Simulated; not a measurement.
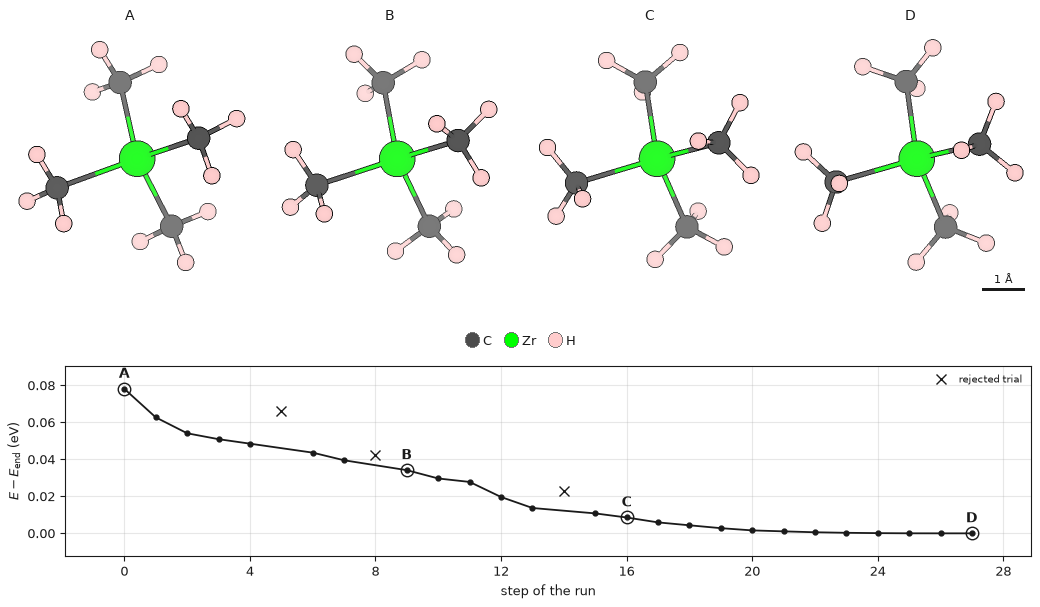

Frames of a relaxation of C₄H₁₂Zr, marked on the history of the run. A ball-and-stick model, seen at a tilt.

The start comes from GFN2-xTB.

These are results of an electronic-structure code, RKS PBE0-D4/def2-TZVP, not measurements. (force threshold 0.005 eV/Å; at most 150 steps)

> What happens along the run?

The energy falls by 0.078 eV in 24 accepted moves (27 points after the start). The largest force component goes from 0.24 to 0.0027 eV/Å. The line search rejected the trial steps at points 5, 8, 14 of the run, counted from 0. The forces were under the threshold at step 21 (counted from 0), but the run went on from there. The largest move after the best rigid fit is that of an H atom, 1.08 Å. By element the largest moves are H 1.08 Å, C 0.15 Å, Zr 0.01 Å. Near-neighbour distances that change, for instance: C–Zr 2.240 → 2.217 Å, C–H 1.105 → 1.097 Å. Among other motions, groups turn about C–Zr by about 55°, C–Zr by about 55°, C–Zr by about 55°. From step 0 to 9: an H atom moves most (0.42 Å), energy −0.044 eV. From step 9 to 16: H atoms move most (0.43 Å), energy −0.026 eV. From step 16 to 27: an H atom moves most (0.39 Å), energy −0.009 eV.

The PBE0-D4/def2-TZVP relaxation behind this (17 atoms in its input) took 53 s (wall time) on one NVIDIA H100 GPU, with 2 threads of AMD EPYC 7R13. Launch command: `dft run in.yaml --threads 2 --pin off --events-out ev --progress --plain --max-ram 22528MiB --backend cuda --devices 0, --max-vram 18GiB`. The host and GPU were shared with other jobs. The program was a development build.
